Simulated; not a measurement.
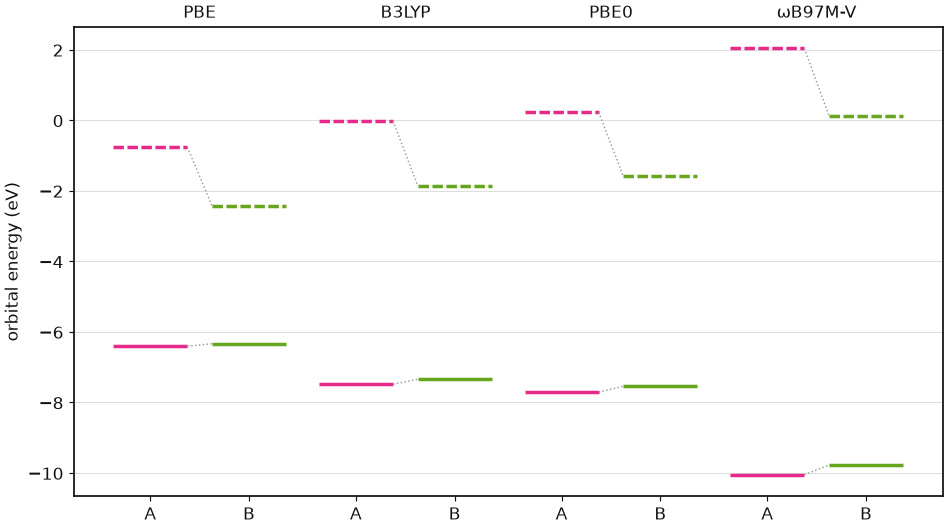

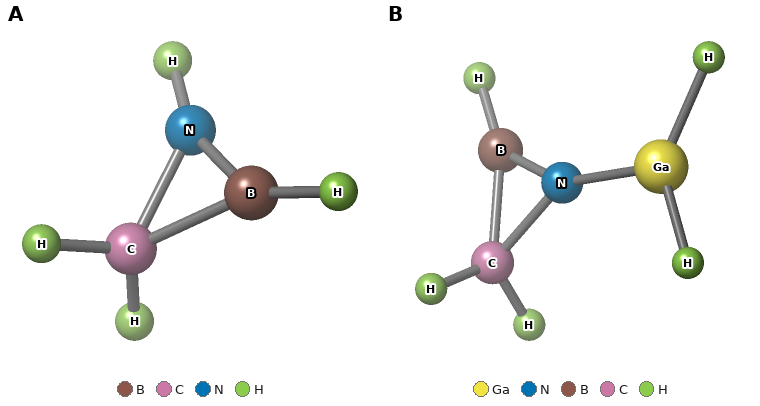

One change: A, CH₄BN (SMILES B1CN1), becomes B, CH₅BGaN (SMILES [GaH2][N]1BC1). H on N is replaced by GaH₂. HOMO (solid) and LUMO (dashed) computed in def2-TZVPP at PBE0-D4/def2-TZVP geometries, both minima by their frequencies, gas phase. Empty levels above zero depend strongly on the basis.

### What does the change do to HOMO and LUMO?

PBE: the HOMO rises by 0.07 eV, the LUMO falls by 1.67 eV, and the separation goes from 5.65 to 3.91 eV. B3LYP: the HOMO rises by 0.14 eV, the LUMO falls by 1.83 eV, and the separation goes from 7.46 to 5.49 eV. PBE0: the HOMO rises by 0.16 eV, the LUMO falls by 1.82 eV, and the separation goes from 7.94 to 5.95 eV. ωB97M-V: the HOMO rises by 0.27 eV, the LUMO falls by 1.92 eV, and the separation goes from 12.09 to 9.90 eV.

### Do the functionals agree on the effect?

They agree on the direction for both levels; the HOMO shift lies between 0.07 and 0.27 eV and the LUMO shift between −1.92 and −1.67 eV, while the separations themselves differ by up to 6.4 eV between functionals.
